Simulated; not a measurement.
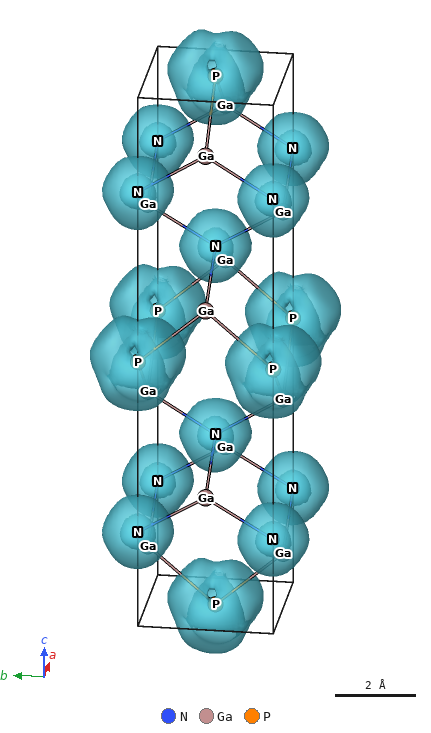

Ga₃PN₂. Isosurface of the ELF at 0.7 (cyan), seen at an oblique angle. Core shells and regions of very low density are left out. Sticks mark near contacts.

Space group I-4m2; started from the ordered alloy on zincblende lattice prototype, which need not be the ambient phase.

All numbers below come from an electronic-structure code, DFT, PBE, plane waves, PAW.

In a PAW calculation such maps are meaningful between the atoms, not at the nuclei.

Question: What do the ELF domains correspond to?

Answer: The surface consists of two regions on P in which the atom's valence shell and bonds are merged and four regions wrapped around N (the valence shell of each), counted in one cell of 12 atoms. Any copies at cell faces, edges or corners count once.

Values along some short contacts:
Ga–N (2.02 Å): the ELF peaks at about 0.85 in the valence shell of N, 0.7 Å from its nucleus, and is about 0.45 at the midpoint. Ga–P (2.29 Å): the ELF peaks at about 0.90 in the valence shell of P, 0.9 Å from its nucleus, and is about 0.75 at the midpoint.

The PBE relaxation behind this (6 atoms in its input) needed 82 s (wall time) on 4 threads of Arm Neoverse V2, with a peak memory of 0.55 GiB. Command: `dft run input.yaml --threads 4 --pin off --max-ram 6451MiB --backend cpu --events-out ev --progress --plain --runs-dir out`. The host was shared, so the time is rough. The program was a development build.
